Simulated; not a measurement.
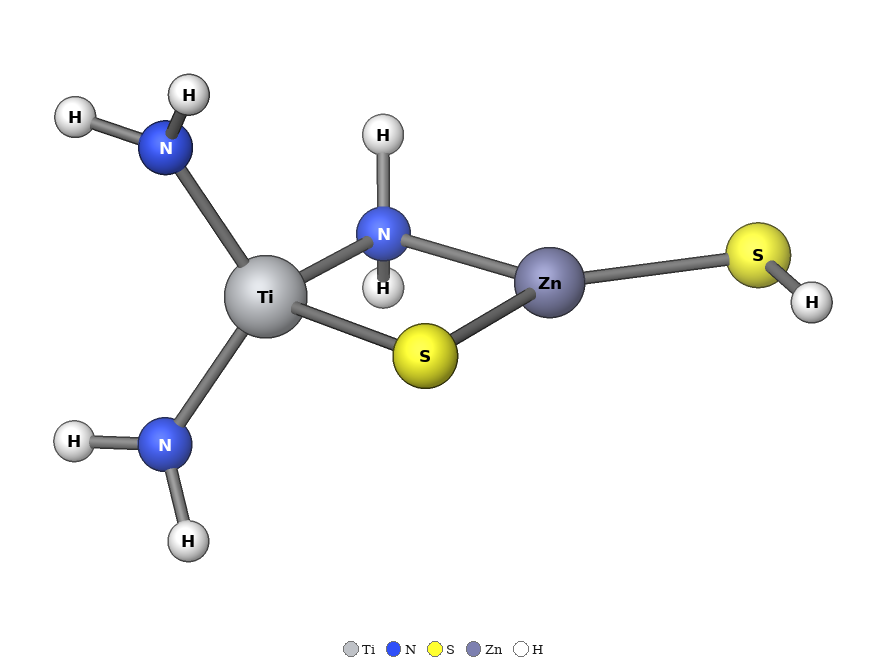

The picture shows a molecular structure as a ball-and-stick model. Every bond is drawn as one stick, whatever its order.

The species is neutral and a spin singlet. The geometry was computed by an optimisation with PBE0-D4/def2-TZVP.

Question: What is the molecular formula?

Answer: H₇N₃S₂TiZn, 14 atoms: 7 hydrogen, 3 nitrogen, 2 sulfur, 1 titanium and 1 zinc.

Question: What is the point group of this geometry?

Answer: Cs.

Question: How many atoms are distinct by symmetry?

Answer: 10: 1 Ti, 2 N, 1 N, 1 S, 1 Zn, 1 S, 2 H, 2 H, 2 H, 1 H.

Question: How many bonds of each kind are drawn?

Answer: 6 N–H, 3 N–Ti, 2 S–Zn, 1 S–Ti, 1 S–H, 1 N–Zn. Sticks follow a distance rule.

The parts below concern this one geometry. Atoms keep their numbers from picture to picture.

**Geometry**

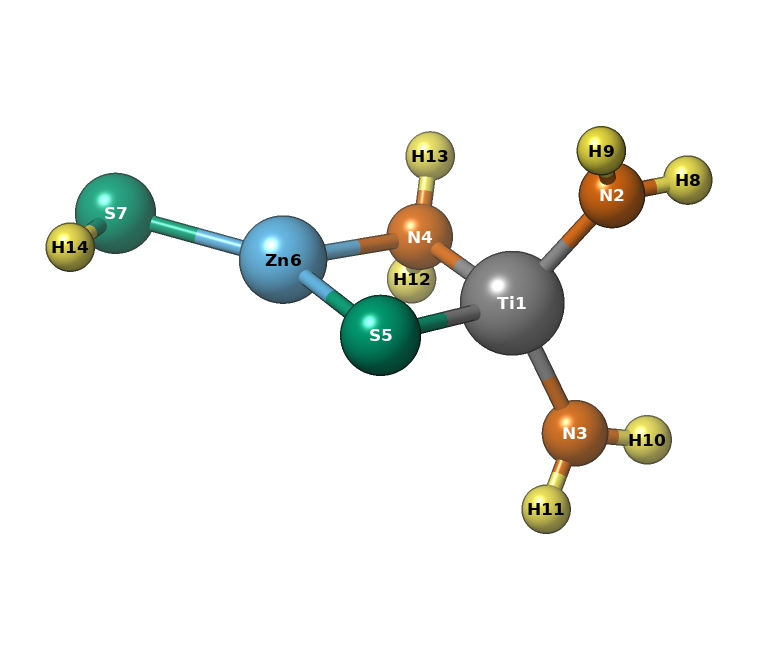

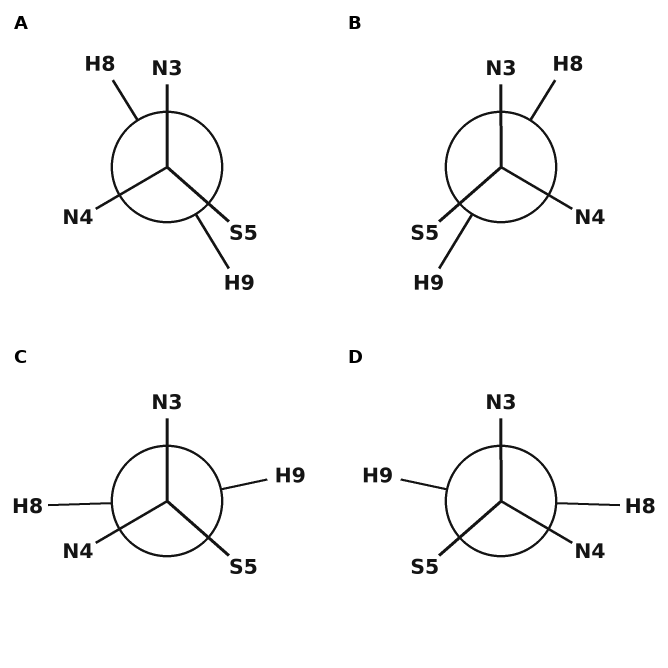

Atoms fade into the background with distance from the viewer. Bonds that would overlap in a projection are set slightly apart.

Question: Which Newman projection shows the view along Ti1–N2, with Ti1 in front?

Answer: B. The torsion angle S5–Ti1–N2–H8 is 164°, antiperiplanar (anti).

**Electronic properties**

Level of theory: RKS PBE0-D4/def2-TZVP.

What does the calculation give?

- dipole moment: 5.80 D
- dispersion correction: −38.2 kJ/mol

**Vibrations**

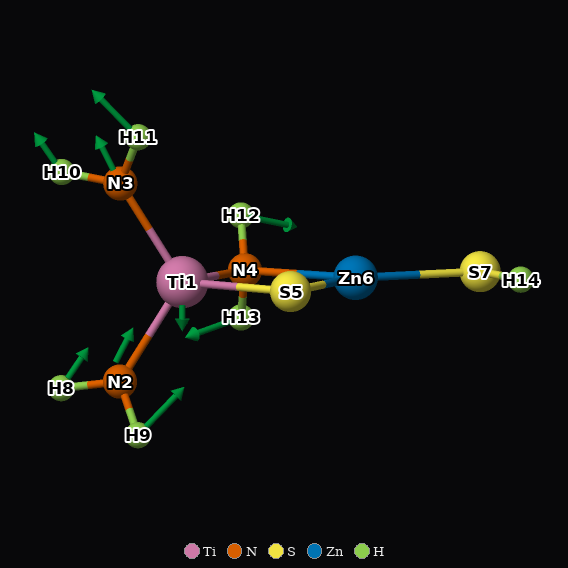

The arrows show one normal mode. Harmonic vibrations computed with RKS PBE0-D4/def2-TZVP at a stationary point of the same level.

Question: Estimate its harmonic wavenumber.

Answer: 752 cm⁻¹; it is mode 26 of 36 counted from the lowest.

**Charges**

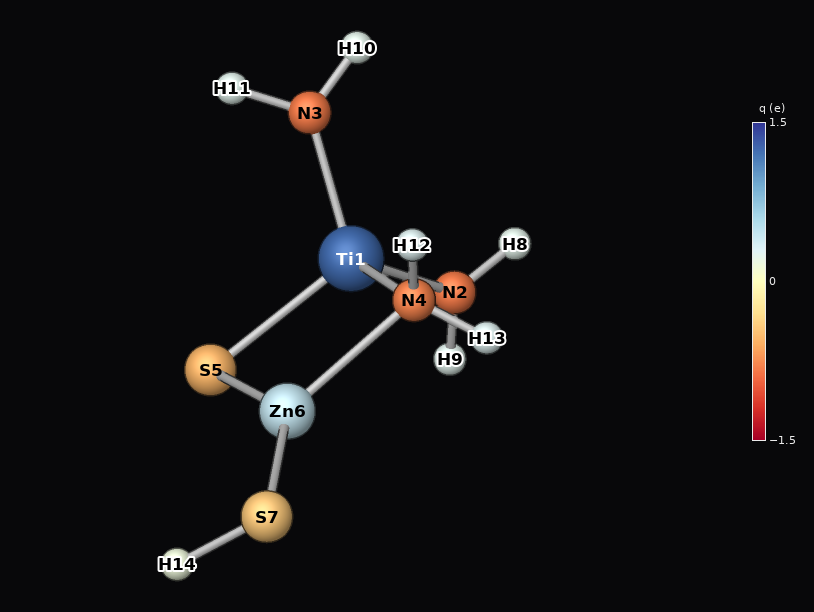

Atoms are coloured by their Mulliken charges. Level of theory: RKS PBE0-D4/def2-TZVP.

Give the Mulliken charges atom by atom.

```json
{"atom": "Ti1", "value (e)": "1.24"}
{"atom": "N2", "value (e)": "−0.82"}
{"atom": "N3", "value (e)": "−0.82"}
{"atom": "N4", "value (e)": "−0.79"}
{"atom": "S5", "value (e)": "−0.53"}
{"atom": "Zn6", "value (e)": "0.46"}
{"atom": "S7", "value (e)": "−0.43"}
{"atom": "H8", "value (e)": "0.24"}
{"atom": "H9", "value (e)": "0.26"}
{"atom": "H10", "value (e)": "0.24"}
{"atom": "H11", "value (e)": "0.26"}
{"atom": "H12", "value (e)": "0.27"}
{"atom": "H13", "value (e)": "0.27"}
{"atom": "H14", "value (e)": "0.16"}
```

Mulliken values depend strongly on the basis set and can even reverse the polarity of a bond.

Wall-clock times with 14 atoms in the input: PBE0-D4/def2-TZVP relaxation, 58 s; PBE0-D4/def2-TZVP vibrational analysis, 2.8 min. They ran on one NVIDIA H100 GPU, with 4 threads of AMD EPYC 7R13. Launch command: `dft run in.yaml --threads 4 --pin off --events-out ev --progress --plain --max-ram 66560MiB --backend cuda --devices 0, --max-vram 37GiB`. Each time covers all that its run computed. The hosts and some GPUs were shared, so the times are rough. The program was a development build.
